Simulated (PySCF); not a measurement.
# C6H6F2O: runs on many settings, part 2 of 2

PySCF 2.14.0. Atoms count from 0. Earlier steps stand in the parts before.

## Step 6: Spin-spin couplings: LDA/6-31G*

The job: settings as JSON, then the geometry in Å.

```
{"job": {"kind": "j", "xc": "LDA", "basis": "6-31G*"}, "charge": 0, "multiplicity": 1}
F      3.259840     0.750288     1.009098
C      2.276719    -0.114907     0.738344
F      2.853654    -1.134119     0.033306
O      1.338828     0.516405     0.011800
C      0.125238    -0.210390    -0.171137
C     -0.819547    -0.256717     1.004484
C     -2.027136     0.151766     0.605733
C     -1.969434     0.561778    -0.789428
C     -0.726765     0.400890    -1.250036
H      1.924549    -0.556915     1.690941
H      0.366662    -1.245371    -0.470126
H     -0.536863    -0.611753     1.977369
H     -2.919956     0.191581     1.202911
H     -2.813991     0.940512    -1.334942
H     -0.336212     0.624942    -2.222675
```

Level: LDA/6-31G* indirect spin-spin coupling, non-relativistic, gas phase.

What it wrote:

```text
coarse grid: 13496 points
cycle   1  E = -503.0133114007  dE =  1.404e+00  |g| = 9.634e-01  |ddm| = 3.993e+00
cycle   2  E = -502.6478379813  dE =  3.655e-01  |g| = 1.731e+00  |ddm| = 2.276e+00
cycle   3  E = -503.1881034952  dE = -5.403e-01  |g| = 1.668e-01  |ddm| = 1.507e+00
cycle   4  E = -503.1927375685  dE = -4.634e-03  |g| = 9.372e-02  |ddm| = 2.366e-01
cycle   5  E = -503.1945598013  dE = -1.822e-03  |g| = 4.354e-02  |ddm| = 1.248e-01
cycle   6  E = -503.1950605450  dE = -5.007e-04  |g| = 9.355e-03  |ddm| = 5.070e-02
cycle   7  E = -503.1950792994  dE = -1.875e-05  |g| = 3.957e-03  |ddm| = 1.198e-02
cycle   8  E = -503.1950822899  dE = -2.990e-06  |g| = 9.608e-04  |ddm| = 3.880e-03
final grid: 133896 points
cycle   9  E = -503.1563838792  dE = -3.171e-05  |g| = 6.807e-03  |ddm| = 2.971e-02
cycle  10  E = -503.1563634352  dE =  2.044e-05  |g| = 1.195e-02  |ddm| = 1.854e-02
cycle  11  E = -503.1563935397  dE = -3.010e-05  |g| = 2.021e-03  |ddm| = 1.186e-02
cycle  12  E = -503.1563945646  dE = -1.025e-06  |g| = 5.459e-04  |ddm| = 2.430e-03
cycle  13  E = -503.1563946334  dE = -6.882e-08  |g| = 1.913e-04  |ddm| = 6.485e-04
cycle  14  E = -503.1563946412  dE = -7.859e-09  |g| = 4.043e-05  |ddm| = 2.041e-04
cycle  15  E = -503.1563946415  dE = -2.874e-10  |g| = 1.531e-05  |ddm| = 4.745e-05
converged SCF energy = -503.1563946415

Indirect spin-spin couplings (Hz)
  i      j    bonds     total        FC       PSO       DSO        SD
  0 F    1 C    1   -259.051  -245.019   -21.532     1.310     6.191
  0 F    2 F    2    145.347    76.324    16.295    -0.320    53.048
  0 F    3 O    2    -45.688   -50.501     5.691    -0.037    -0.841
  0 F    4 C    3      5.447     5.744    -0.784    -0.357     0.844
  0 F    5 C    4     -0.504    -0.359     0.016    -0.146    -0.015
  0 F    6 C    5      0.286     0.425     0.110    -0.207    -0.042
  0 F    7 C    5      0.171     0.302     0.169    -0.216    -0.085
  0 F    8 C    4     -0.871    -0.660    -0.081    -0.212     0.082
  0 F    9 H    2     55.116    59.956    -1.663    -0.588    -2.589
  0 F   10 H    4     -3.158    -1.472    -0.040    -1.464    -0.182
  0 F   12 H    6     -0.399    -0.054     0.463    -0.778    -0.030
  0 F   14 H    5     -0.454    -0.047     0.289    -0.685    -0.011
  1 C    2 F    1   -310.619  -300.191   -18.786     1.315     7.043
  1 C    9 H    1    183.574   182.538    -0.820     1.857         -
  1 C   10 H    3      3.632     3.553    -0.249     0.328         -
  1 C   11 H    4      0.165     0.041    -0.197     0.321         -
  1 C   13 H    5      0.593     0.684     0.166    -0.257         -
  1 C   14 H    4     -0.296    -0.255     0.155    -0.197         -
  2 F    3 O    2    -17.557   -10.535    -2.145    -0.001    -4.876
  2 F    4 C    3      0.402    -0.082     0.615     0.081    -0.212
  2 F    6 C    5     -0.180     0.005     0.073    -0.214    -0.042
  2 F    7 C    5     -0.242    -0.139     0.088    -0.209     0.018
  2 F    9 H    2     79.094    85.039    -2.820    -0.352    -2.772
  2 F   10 H    4      2.761     1.389     0.065     1.510    -0.204
  2 F   11 H    5      0.262     0.261     0.418    -0.261    -0.156
  2 F   12 H    6     -0.230     0.142     0.521    -0.867    -0.026
  2 F   13 H    6     -0.331    -0.006     0.504    -0.854     0.024
  2 F   14 H    5     -0.286    -0.057     0.062    -0.255    -0.036
  3 O    9 H    2     -3.744    -4.198     0.395     0.059         -
  3 O   10 H    2     -3.182    -2.584    -0.562    -0.036         -
  3 O   11 H    3      0.013    -0.116     0.125     0.004         -
  3 O   13 H    4     -0.414    -0.466    -0.094     0.146         -
  3 O   14 H    3     -0.335    -0.236    -0.025    -0.074         -
  4 C    9 H    3      1.910     1.824    -0.149     0.234         -
  4 C   10 H    1    133.533   132.308    -0.242     1.467         -
  4 C   11 H    2      5.203     5.403    -0.094    -0.106         -
  4 C   12 H    3      8.038     8.235     0.242    -0.439         -
  4 C   13 H    3      8.261     8.465     0.239    -0.443         -
  4 C   14 H    2      4.569     4.775    -0.093    -0.113         -
  5 C   10 H    2     -0.282    -0.397     0.009     0.106         -
  5 C   11 H    1    146.018   145.037    -0.072     1.053         -
  5 C   12 H    2      2.419     3.964    -1.071    -0.475         -
  5 C   13 H    3      4.978     5.326     0.203    -0.550         -
  5 C   14 H    3      3.059     3.319     0.231    -0.492         -
  6 C    9 H    5     -0.158    -0.130     0.077    -0.105         -
  6 C   10 H    3      2.658     2.874     0.030    -0.246         -
  6 C   11 H    2      2.474     4.031    -1.089    -0.468         -
  6 C   12 H    1    139.559   138.679    -0.062     0.943         -
  6 C   13 H    2      3.928     4.458    -0.208    -0.321         -
  6 C   14 H    3      7.945     8.275     0.215    -0.545         -
  7 C   10 H    3      2.968     3.196     0.021    -0.249         -
  7 C   11 H    3      7.639     7.970     0.204    -0.535         -
  7 C   12 H    2      3.824     4.354    -0.209    -0.321         -
  7 C   13 H    1    139.953   139.046    -0.035     0.942         -
  7 C   14 H    2      3.008     4.519    -1.010    -0.501         -
  8 C    9 H    4     -0.358    -0.263     0.158    -0.254         -
  8 C   10 H    2     -2.721    -2.793    -0.032     0.104         -
  8 C   11 H    3      3.185     3.432     0.242    -0.488         -
  8 C   12 H    3      4.741     5.091     0.204    -0.553         -
  8 C   13 H    2      2.696     4.239    -1.059    -0.484         -
  8 C   14 H    1    150.282   149.440    -0.177     1.019         -
  9 H   10 H    4      0.201     0.082    -0.522     0.641         -
  9 H   11 H    5      0.820    -0.180    -1.712     2.711         -
  9 H   13 H    6     -0.417    -0.020     0.616    -1.013         -
  9 H   14 H    5     -0.394     0.069     0.844    -1.307         -
 10 H   11 H    3      0.263     0.550     0.215    -0.501         -
 10 H   12 H    4     -1.725    -1.015     0.913    -1.623         -
 10 H   13 H    4     -2.018    -1.303     0.914    -1.629         -
 10 H   14 H    3      0.587     0.873     0.221    -0.507         -
 11 H   12 H    3      3.762     4.474     0.226    -0.938         -
 11 H   14 H    4      0.608     1.408     1.260    -2.060         -
 12 H   13 H    3      1.647     2.030     0.354    -0.737         -
 12 H   14 H    4      0.186     1.081     1.184    -2.079         -
 13 H   14 H    3      3.634     4.366     0.311    -1.043         -
```

Run time: 18 s. Hardware: 1 thread of Arm Neoverse V1, shared host.

This basis has no tight s functions, so the Fermi-contact terms are rough.

A choice of the couplings up to four bonds, sorted by the number of bonds, with means over like pairs; isotopes 13C, 19F, 1H, 17O:

| pair | bonds | J (Hz) | Fermi contact (Hz) | dihedral (°) |
| --- | --- | --- | --- | --- |
| F0–C1 | 1 | -284.8 | -272.6 | – |
| C1–H9 | 1 | 183.6 | 182.5 | – |
| C5–H11 | 1 | 148.2 | 147.2 | – |
| C6–H12 | 1 | 139.8 | 138.9 | – |
| C4–H10 | 1 | 133.5 | 132.3 | – |
| F0–F2 | 2 | 145.3 | 76.3 | – |
| F0–H9 | 2 | 67.1 | 72.5 | – |
| F0–O3 | 2 | -31.6 | -30.5 | – |
| C4–H11 | 2 | 4.9 | 5.1 | – |
| C6–H13 | 2 | 3.9 | 4.4 | – |
| O3–H9 | 2 | -3.7 | -4.2 | – |
| O3–H10 | 2 | -3.2 | -2.6 | – |
| C6–H11 | 2 | 2.7 | 4.3 | – |
| C5–H12 | 2 | 2.6 | 4.1 | – |
| C4–H12 | 3 | 8.1 | 8.3 | 177 |
| C6–H14 | 3 | 7.8 | 8.1 | -179 |
| C5–H13 | 3 | 4.9 | 5.2 | -179 |
| H11–H12 | 3 | 3.7 | 4.4 | 0 |
| C1–H10 | 3 | 3.6 | 3.6 | -47 |
| C5–H14 | 3 | 3.1 | 3.4 | 177 |
| F0–C4 | 3 | 2.9 | 2.8 | – |
| C6–H10 | 3 | 2.8 | 3.0 | -110 |
| C4–H9 | 3 | 1.9 | 1.8 | -48 |
| H10–H12 | 4 | -1.9 | -1.2 | – |

Means hide unlike values in this fixed geometry: F0–O3 from -45.7 to -17.6 Hz; F0–C4 from 0.4 to 5.4 Hz. They hold only if the pairs exchange fast.

The spin-dipole term was solved for some atoms only; pairs without it lack that part.

The response was solved for the nuclei of F, H alone, so couplings that need other nuclei can be missing.

Quadrupole couplings from the field gradients of the same density:

```
atom  isotope  eQq/h (MHz)     η
  O3      17O        -10.1  0.92
```

Shifts (PBE0/pcSseg-1, unscaled) and these couplings together give the proton spectrum at 400 MHz below.

¹H NMR δ 6.74 (d, J = 3.7 Hz, 2H), 6.66 (dd, J = 3.7, 1.9 Hz, 2H), 6.63 (t, J = 67.1 Hz, 1H), 5.11 (t, J = 1.9 Hz, 1H). The letters are first-order; like nuclei with unlike couplings give more lines.

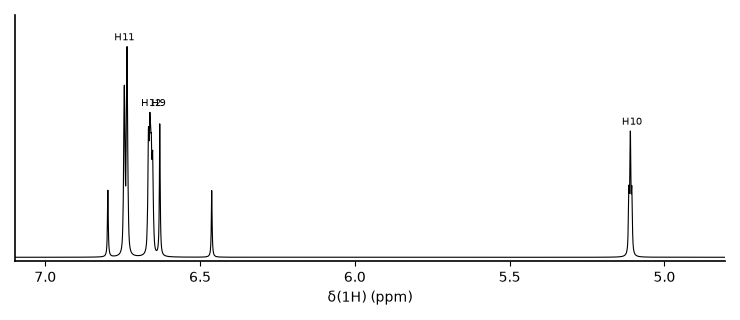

Simulated proton spectrum at 400 MHz, by exact diagonalisation of each spin system; lines 1.2 Hz wide, exchangeable protons uncoupled.

## Step 7: Side by side: NMR shifts

Shifts (ppm) of some atoms, chosen among heavy atoms and hydrogens apart, means over like atoms, with basis size and wall time:

| run | C5 | C6 | C1 | C4 | H9 | H10 | F0 | functions | time |
| --- | --- | --- | --- | --- | --- | --- | --- | --- | --- |
| PBE0/pcSseg-1 | 142.2 | 140.9 | 124.8 | 85.7 | 6.63 | 5.11 | -102.1 | 183 | 24 s |
| OPBE/6-31++G** | 127.8 | 126.1 | 120.5 | 82.8 | 7.06 | 5.40 | -107.4 | 198 | 47 s |

## Step 8: Side by side: electronic excitations

Excitations and ground-state properties, with basis size and wall time:

| run | lowest singlet (eV) | brightest (eV) | f | gap (eV) | α (Å³) | μ (D) | functions | time |
| --- | --- | --- | --- | --- | --- | --- | --- | --- |
| PBE0/def2-SVPD | 4.62 | 4.62 | 0.050 | 5.46 | 10.77 | 3.23 | 237 | 43 s |
| B97-D/def2-SVPD | 4.35 | 4.35 | 0.041 | 3.49 | 11.16 | 3.11 | 237 | 50 s |

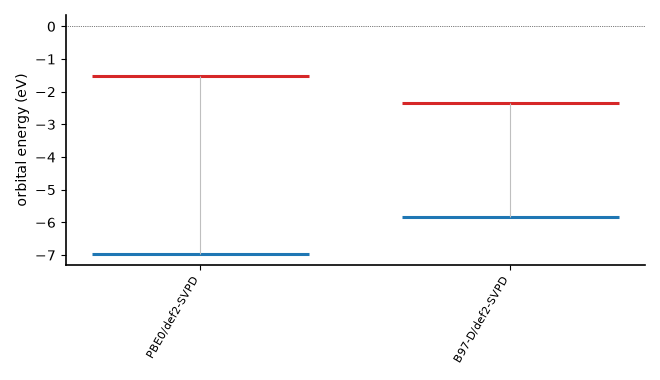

HOMO (blue) and LUMO (red) run by run.

## Step 9: Outcome

What follows sums up all 2 parts.

```
                                                                 quantity                                            value
  ¹³C shifts against TMS (PBE0/pcSseg-1, means over atoms taken as alike)                    142.2, 140.9, 124.8, 85.7 ppm
   ¹H shifts against TMS (PBE0/pcSseg-1, means over atoms taken as alike)                       6.74, 6.66, 6.63, 5.11 ppm
¹⁹F shifts against CFCl3 (PBE0/pcSseg-1, means over atoms taken as alike)                                       -102.1 ppm
                                   ¹⁷O shifts against H2O (PBE0/pcSseg-1)                                        111.1 ppm
                                          lowest singlet (PBE0/def2-SVPD)                      4.62 eV (268 nm), f = 0.050
                                                           lowest triplet                                          2.74 eV
                               largest coupling of the table (LDA/6-31G*)  ¹J(F,C) F0–C1, -284.8 Hz (mean over like pairs)
                           range of the shift of C6 (with its like atoms)                               126.1 to 140.9 ppm
                                              range of the lowest singlet                                  4.35 to 4.62 eV
```

In words: Single values in the summary come from the first sound run of each kind (PBE0/pcSseg-1; PBE0/def2-SVPD; LDA/6-31G*), which need not be the best level. The lowest singlet, at 4.62 eV, is HOMO→LUMO 0.98 and is weak. The lowest triplet lies 1.88 eV below the lowest singlet (triplets in Tamm-Dancoff, singlets in full TDDFT). In the run at LDA/6-31G*, the largest coupling of the table is F0–C1 (mean over like pairs), -284.8 Hz, of which the Fermi-contact term gives -272.6 Hz. Couplings across rotatable bonds belong to this one conformer; where others are populated, the observed values are averages. Density functionals describe couplings to fluorine poorly, F–F couplings above all, so those rows are rough. In ppm, C6 (with its like atoms) moves most: its shift spreads over 14.8 ppm, from 126.1 (OPBE/6-31++G**) to 140.9 (PBE0/pcSseg-1). The lowest singlet runs from 4.35 eV (B97-D/def2-SVPD) to 4.62 eV (PBE0/def2-SVPD), while the orbital gap spans 3.49 to 5.46 eV: the excitation energy moves far less from run to run than the orbital gap does. The lowest state need not be the same one in every run. The runs solved for a few states only, so the brightest column depends on that window. Couplings from bases without tight functions are rough.
